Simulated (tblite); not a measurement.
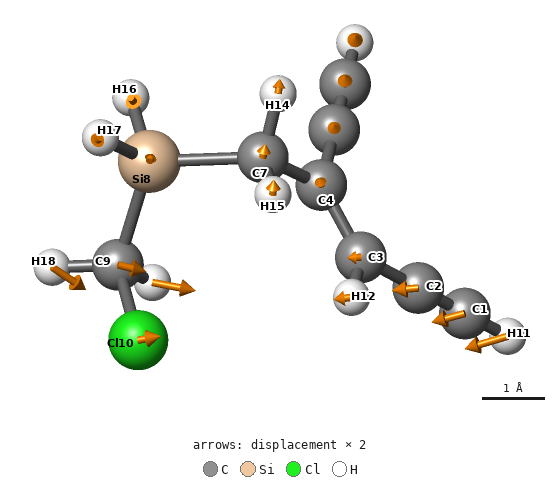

This is a relaxation of C8H9ClSi. The starting structure is drawn; orange arrows show the displacements, magnified 2 times. The two geometries are superimposed by the best rigid fit.

A ball-and-stick model, seen at a tilt.

These are results of tblite 0.8.0, GFN2-xTB geometry optimisation, gas phase, not measurements. 

Question: Describe the change and its energy.

Answer: Over 106 geometry steps the energy falls by 17.8 kJ/mol. An H atom moves most after the best rigid fit: 0.37 Å. Largest moves by element: H 0.37 Å, C 0.29 Å, Cl 0.20 Å, Si 0.09 Å. Among the contacts that change: C–Si 1.853 → 1.913 Å, C–C 1.449 → 1.413 Å, H–Si 1.497 → 1.466 Å, C–C 1.433 → 1.404 Å. Bond angles that change, for instance: H–Si–H 106.2° → 112.2°, C–C–Si 115.5° → 110.8°, C–Si–C 112.0° → 107.3°.

Time and hardware: the GFN2-xTB geometry optimisation behind this (19 atoms in its input) took 0.89 s of wall time on one thread of Arm Neoverse V2, with a peak memory of 0.24 GiB. The host was shared with other jobs.
